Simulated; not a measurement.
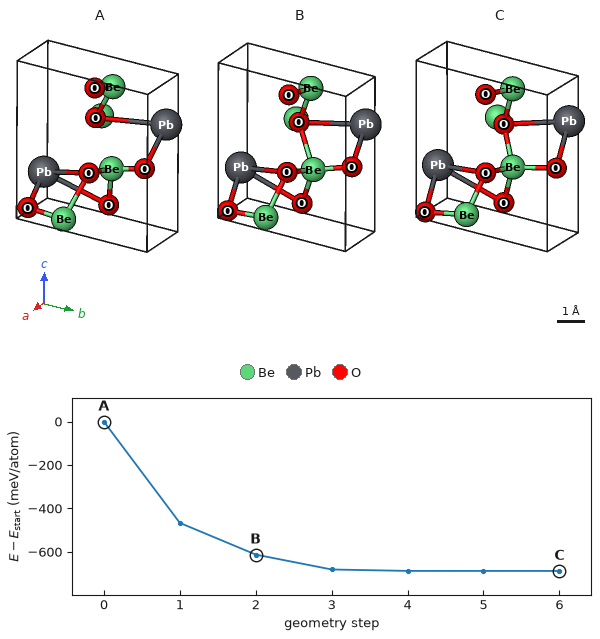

Frames of a relaxation of solid Be2PbO3 (built on the Cu2GeS3-44 type type), marked on the history of the run. The picture is a ball-and-stick view of the cell of the calculation, reduced to other axes, seen slightly off an axis. Lengths and directions refer to the drawn axes.

Case: shaken.

Method: DFT, PBEsol, plane waves, PAW. Set-up: plane-wave cutoff 420 eV; k-point mesh 8 × 8 × 8; occupations fermi dirac; smearing width 0.05 eV; no spin polarisation; cell and atoms relaxed; force threshold 0.01 eV/Å; at most 120 steps.

What happens along the run?

The run was cut off at its time limit before the program reported convergence, but its last step already meets the force threshold: the largest component is 0.0013 eV/Å against 0.01 eV/Å. The pressure is within 0.01 GPa of its target. Over 6 geometry steps the energy falls by 688 meV per atom. The largest force component goes from 19 to 0.0013 eV/Å. Pressure: 24.55 GPa at the start and 0.00 GPa at the end. The atom that moves furthest relative to the cell is an O atom (0.45 Å along [0 3 1]). Largest moves by element: O 0.45 Å, Be 0.37 Å, Pb 0.32 Å. Cell: a 4.530 → 4.492 Å (−0.8 %), b 5.182 → 5.215 Å (+0.6 %), c 5.964 → 5.932 Å (−0.5 %), α 105.8° → 106.5°, β 91.1° → 90.0°, γ 115.0° → 115.5°. Volume −1.2 %. Some distances before and after: Be–O 2.278 → 1.650 Å, Be–O 1.176 → 1.631 Å, Be–O 2.063 → 1.631 Å, Be–O 2.166 → 1.749 Å. New near contacts form: Be–O (2.17 → 1.75 Å). Bond angles that change, for instance: O–Be–O 140.7° → 105.1°, O–Be–O 85.9° → 105.7°, O–Be–O 123.7° → 105.7°. The space group (tolerance 0.01 Å) goes from P1 (No. 1) to Imm2 (No. 44). The run took 15 min on 1 × NVIDIA H100 80GB HBM3 with 2 threads of AMD EPYC 7R13 Processor (Zen 3), on a shared host, peak memory 1.3 GiB. From step 0 to 2: an O atom moves most (0.37 Å), volume −5.7 %, energy −612 meV per atom. From step 2 to 6: an O atom moves most (0.18 Å), volume +4.8 %, energy −75.3 meV per atom.
